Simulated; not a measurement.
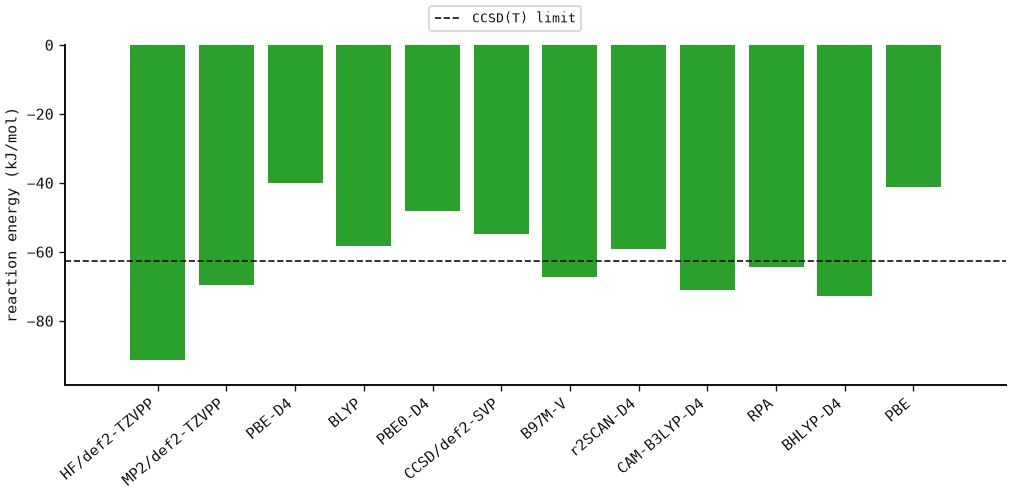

Electronic reaction energy of GaSiNH₆ ([NH2][GaH][SiH3]) + BH₂OF (OBF) → BSiH₄OF (FBO[SiH3]) + GaNH₄ ([NH2][GaH2]) (SMILES in brackets) at several levels (functionals in def2-TZVPP unless a basis is named), isolated molecules at PBE0-D4 triple-zeta geometries, minima by their frequencies, no zero-point or thermal terms. The line is frozen-core CCSD(T) at the basis limit (MP2 extrapolated from triple and quadruple zeta, plus CCSD(T) less MP2 in a smaller set). RPA holds a correlation term that converges slowly with the basis, so part of the distance to the limit is basis error. No dispersion term is added to BLYP and PBE. The distance of MP2/def2-TZVPP and CCSD/def2-SVP to the limit includes basis error.

Which level comes closest to the line (CCSD(T) limit), and which misses most?

Closest RPA (−64.4 kJ/mol), against −62.5 kJ/mol; farthest HF/def2-TZVPP (−91.2 kJ/mol).

What range do the values span, the line included?

From −91.2 kJ/mol (HF/def2-TZVPP) to −40.1 kJ/mol (PBE-D4).

Note: no scalar relativity up to krypton; outer-core shells are correlated without core-valence functions, which makes the correlated values less sure; one conformer of each flexible molecule.
